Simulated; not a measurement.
# C2H3AlBF (SMILES [F][AlH][C]1=CB1): what the fields show

Input file:

```
basis:
  gaussian: {orbitals: def2-TZVPD}
crystal:
  periodic: [false, false, false]
  atoms:
    - {symbol: C, position_ang: [0.243942, -1.107730, 0.074239]}
    - {symbol: C, position_ang: [1.548238, -0.702170, -0.013758]}
    - {symbol: Al, position_ang: [-1.260457, -1.741751, 1.083806]}
    - {symbol: B, position_ang: [0.814032, -0.735406, -1.273306]}
    - {symbol: F, position_ang: [-2.296688, -0.605328, 1.727190]}
    - {symbol: H, position_ang: [-1.628931, -3.262772, 1.263421]}
    - {symbol: H, position_ang: [2.377328, -0.556902, 0.685296]}
    - {symbol: H, position_ang: [0.672658, -0.603175, -2.450335]}
total_charge: 0
hamiltonian: {xc: pbe0}
output: {forces: true, orbitals: {seedname: orbitals}}
```

Run with:

```sh
dft run input.yaml --threads 1 --pin off --max-ram 2610MiB --events-out events.jsonl --progress --plain --runs-dir runs
```

Geometry: r2SCAN-D4/def2-SVP.

These are results of an electronic-structure code, isolated molecule in a Gaussian basis; Kohn-Sham density functional theory, functional PBE0, not measurements.

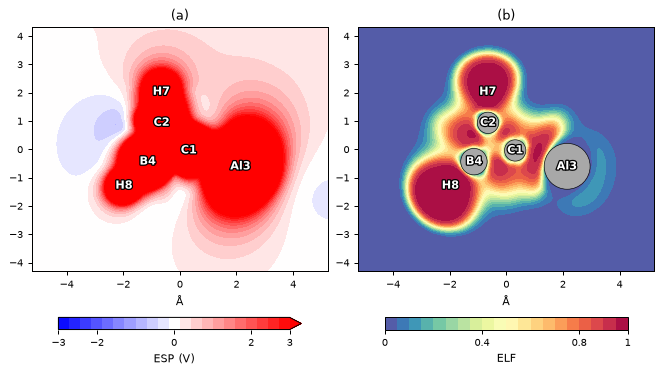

Figure 1. (a) electrostatic potential; (b) ELF on the plane of atoms C2, B4 and H8. Grey discs cover the atomic cores in the ELF map.

Q: Describe what can be read from this map.

A: Atoms in the plane: C, Al, B and H.
C–C (1.37 Å): the ELF peaks at about 0.85 between the atoms (a covalent bond).
C–B (1.46 Å): the ELF peaks at about 0.85 between the atoms, as expected for localised, covalent bonding.
C–Al (1.92 Å): the ELF peaks at about 0.95 between the atoms: a polar covalent bond.
C–H (1.09 Å): the ELF climbs to about 1 towards the hydrogen, as it does in any bond to H; an ordinary covalent bond to hydrogen.
C–B (1.51 Å): the ELF peaks at about 0.80 between the atoms; a covalent bond.
In this plane, outside the dense part of the molecule, the potential is most negative (−0.7 V) near C2.

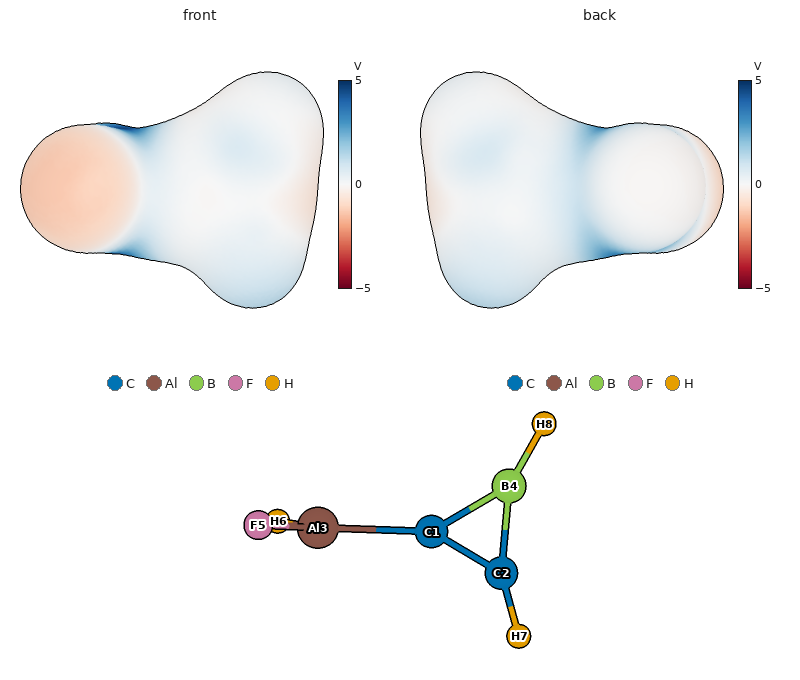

Figure 2. The electrostatic potential painted on the density surface at 0.002 e/bohr³, seen from the front and from behind; the colour scale runs from red (negative) to blue (positive). The bare structure is drawn below in the same view.

Q: Which sites attract a positive test charge, and which a negative one?

A: A positive charge is drawn to the negative regions and a negative charge to the positive ones. The most negative region (about −1.3 V) lies over F5, the most positive (about +4.2 V) over Al3.

Q: How polar is the molecule by this calculation?

A: Its dipole moment is 1.65 D.

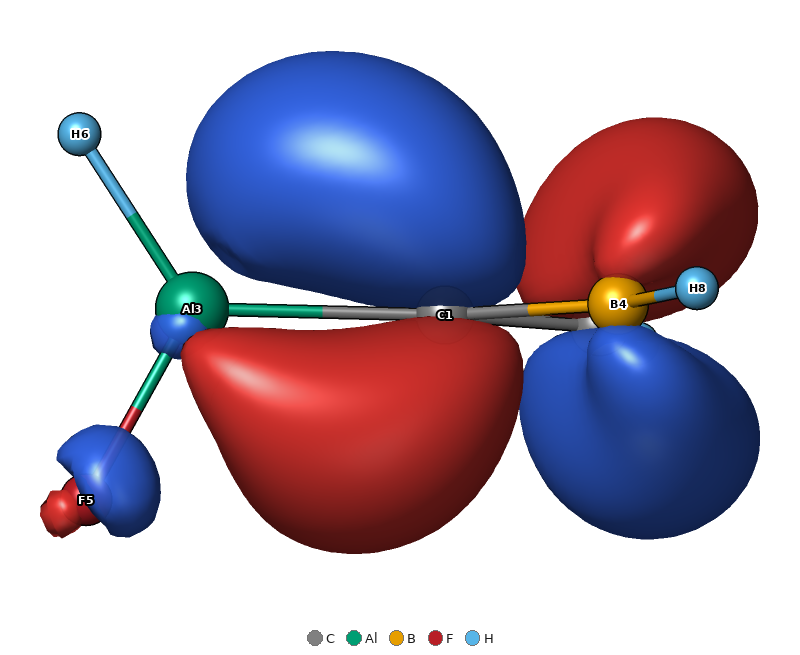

Figure 3. One frontier orbital at ±0.1 Å⁻³ᐟ² (blue and red are the two phases), seen from one side.

Q: Which orbital is it: HOMO or LUMO?

A: The LUMO, at −1.23 eV. It lies mainly on C1 (about 30 %), C2 (about 25 %), Al3 (about 25 %) and B4 (about 10 %).

The run behind this (8 atoms in its input) took 20 s of wall time on one thread of Intel Xeon at 2.5 GHz (Skylake/Cascade Lake). The host was shared, and the program was a development build.
